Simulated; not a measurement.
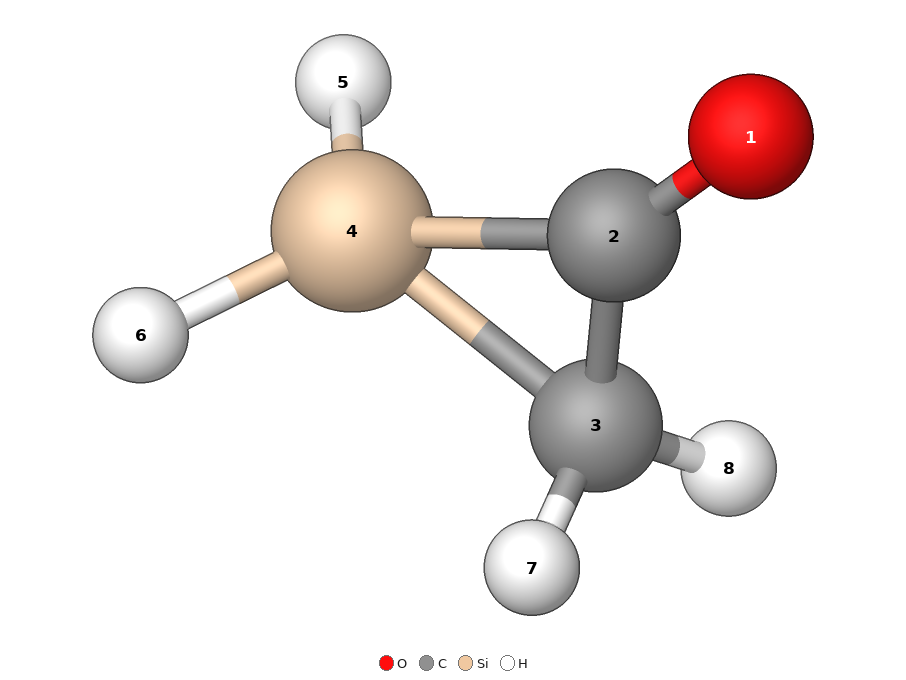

The atoms are numbered. The computed structure is the end point of a PBE-D4/def2-SVP optimisation. No frequency run is at hand to confirm it as a minimum.

Give these bond angles: O1–C2–C3, O1–C2–Si4, C2–C3–Si4, C2–C3–H7, C2–C3–H8, C2–Si4–C3, C2–Si4–H5, C2–Si4–H6, C3–Si4–H5, C3–Si4–H6, H5–Si4–H6, H7–C3–H8.

```csv
angle,degrees
O1–C2–C3,139.0
O1–C2–Si4,148.4
C2–C3–Si4,67.3
C2–C3–H7,111.3
C2–C3–H8,120.7
C2–Si4–C3,45.0
C2–Si4–H5,117.9
C2–Si4–H6,127.8
C3–Si4–H5,118.4
C3–Si4–H6,113.4
H5–Si4–H6,113.6
H7–C3–H8,112.3
```

Timing: the run behind this (8 atoms in its input) took 23 s of wall time on 2 threads of Arm Neoverse V2. The host was shared, so the time is rough. The program was a development build.
